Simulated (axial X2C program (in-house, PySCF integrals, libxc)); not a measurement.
YF: relativistic diatomic calculation

- system: YF, single determinant with M_S = 1 and |Λ| = 2 (not the lowest found).
- method: PBE0, spin-free X2C-1e, Y dyall-cv3z, F dyall-av3z (cores contracted) (axial X2C program (in-house, PySCF integrals, libxc))

**Summary**

- outcome: converged
- bond length rₑ: 1.956 Å
- ωₑ: 588.8 cm⁻¹
- energy at the minimum: −3484.63768 hartree
- depth below the fragments: 6.16 eV
- largest ⟨S²⟩ along the curve: 2.00
- hardware: 1 thread of Intel Xeon @ 2.60GHz (Ice Lake), 24 GiB of memory available, shared host
- wall time: 14 s
- peak memory: 0.67 GiB

**Remarks**

Limits: 9 of the 10 points asked for were kept.

**Input file**
```
{"zs": [39, 9], "q": 0, "bas": ["dyall-cv3z", "dyall-av3z"], "levels": ["PBE0", "HF", "BLYP"], "cc": true, "r0": 2.27, "thr": -1.0, "nmax": 90, "npts": 10, "nst": 2, "ntry": 6}
```

The line is the task of a batch: nuclear charges, charge, bases, the levels to run, a first guess of the distance and further settings. This report covers PBE0 without spin-orbit coupling. The log is that of the reference distance 1.923 Å, started from orbitals converged before.

The run was one of a batch that the task file lists, launched with:
```bash
python <driver script> task.json out
```

**Output**
```
spin-free X2C-1e  PBE0
basis functions 215  fitting functions 1010  grid points 5077
iter        total energy     max residual
   1      -3484.637266947     6.98e-05
   2      -3484.637267001     4.48e-05
   3      -3484.637267021     3.05e-05
   4      -3484.637267025     2.54e-05
   5      -3484.637267028     2.37e-06
converged
one-electron -5011.01551786  Coulomb 1550.43231811  exact exchange -29.65477992  xc functional -90.98857546  nuclear repulsion 96.58928811
```

**The points of the curve**

```
R (Å)   E (hartree)  dipole (D; origin at the first atom, positive when the second is positive)  highest filled (eV)  lowest empty (eV)
1.673  −3484.590710                                                                       −1.52                −2.84              −1.58
1.750  −3484.615876                                                                       −1.99                −3.00              −1.65
1.808  −3484.627436                                                                       −2.34                −3.11              −1.71
1.865  −3484.634211                                                                       −2.68                −3.23              −1.77
1.923  −3484.637267                                                                       −3.01                −3.34              −1.82
1.990  −3484.637267                                                                       −3.40                −3.47              −1.89
2.058  −3484.634433                                                                       −3.78                −3.60              −1.96
2.144  −3484.627921                                                                       −4.27                −3.76              −2.05
2.250  −3484.617222                                                                       −4.87                −3.95              −2.17
```

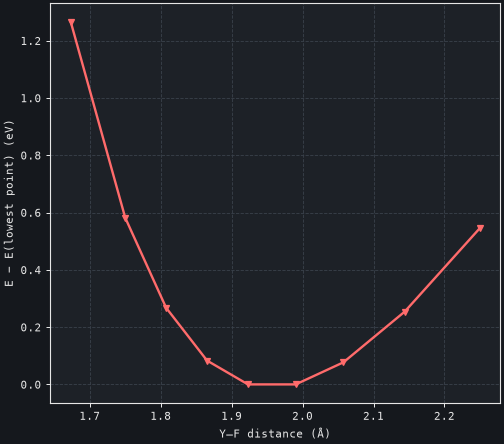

Figure 1. Energy at 9 bond lengths, for one set of occupations held fixed; the line joins the points. A polynomial of degree 6 through 9 points gives rₑ = 1.956 Å, ωₑ = 588.8 cm⁻¹, ωₑxₑ = 2.6 cm⁻¹ and Bₑ = 0.2816 cm⁻¹. The minimum lies 6.16 eV below Y + F, each computed as one determinant at the same level.

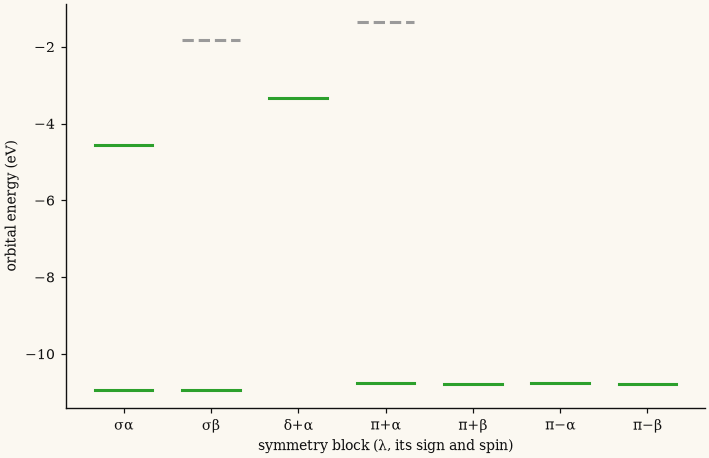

Figure 2. Orbital energies near the frontier at 1.92 Å, filled (solid) and empty (dashed); a label such as π−α means λ = −1 and α spin. The highest filled orbital (δ+α; 99 % Y d) lies at −3.34 eV, the lowest empty one (σβ; 79 % Y s, 9 % Y p) at −1.82 eV.
